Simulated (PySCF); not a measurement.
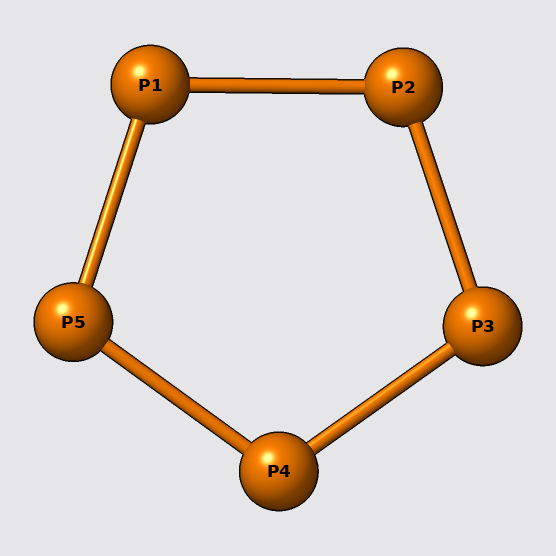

Charge −1, singlet. Computed geometry: PBE0-D3(BJ)/def2-SVP optimisation. No frequency run is at hand to confirm it as a minimum. Properties computed with B3LYP/pcJ-1 indirect spin-spin coupling, non-relativistic, gas phase (PySCF 2.14.0). Isotopes: 31P.

Give the spin–spin coupling constants of these pairs, with the number of bonds between them: P1/P2, P1/P5, P2/P3, P3/P4, P4/P5.

| pair | bonds apart | J (Hz) |
| --- | --- | --- |
| P1, P2 | 1 | −584.0 |
| P1, P5 | 1 | −583.1 |
| P2, P3 | 1 | −583.4 |
| P3, P4 | 1 | −583.6 |
| P4, P5 | 1 | −583.7 |

The B3LYP/pcJ-1 indirect spin-spin coupling run behind this (5 atoms in its input) needed 25 s of wall time on one thread of Intel Xeon 6975P-C, with a peak memory of 0.75 GiB. The host was shared with other jobs.
